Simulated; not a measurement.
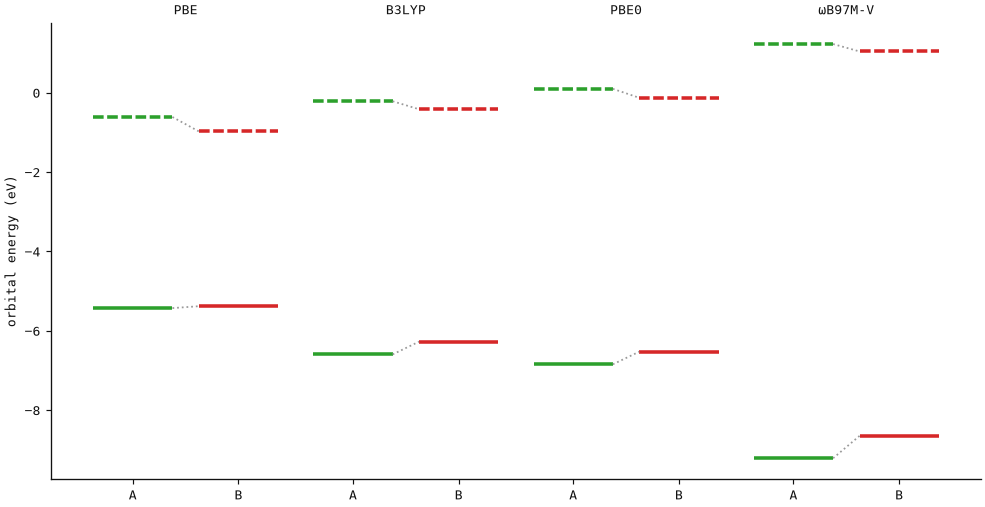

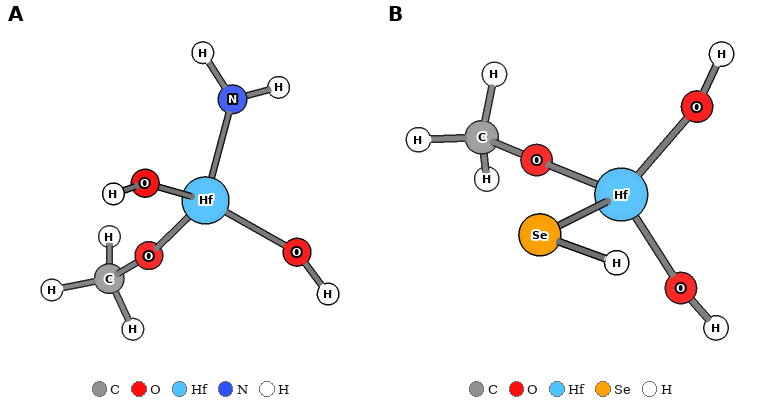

One change: A, CH₇HfNO₃ (SMILES C[O][Hf]([NH2])([OH])[OH]), becomes B, CH₆HfO₃Se (SMILES C[O][Hf]([OH])([OH])[SeH]). NH₂ on Hf is replaced by SeH. HOMO (solid) and LUMO (dashed) computed in def2-TZVPP at PBE0-D4/def2-TZVP geometries, both minima by their frequencies, gas phase. Empty levels above zero depend strongly on the basis.

Question: What does the change do to HOMO and LUMO?

Answer: PBE: the HOMO rises by 0.05 eV, the LUMO falls by 0.36 eV, and the separation goes from 4.82 to 4.41 eV. B3LYP: the HOMO rises by 0.32 eV, the LUMO falls by 0.20 eV, and the separation goes from 6.38 to 5.86 eV. PBE0: the HOMO rises by 0.32 eV, the LUMO falls by 0.23 eV, and the separation goes from 6.94 to 6.40 eV. ωB97M-V: the HOMO rises by 0.56 eV, the LUMO falls by 0.19 eV, and the separation goes from 10.44 to 9.69 eV.

Question: Do the functionals agree on the effect?

Answer: They agree on the direction for both levels; the HOMO shift lies between 0.05 and 0.56 eV and the LUMO shift between −0.36 and −0.19 eV, while the separations themselves differ by up to 5.6 eV between functionals.

Caveats: core potentials past krypton; spin-orbit coupling is left out, and with Hf it can shift these values; one conformer of each flexible molecule.
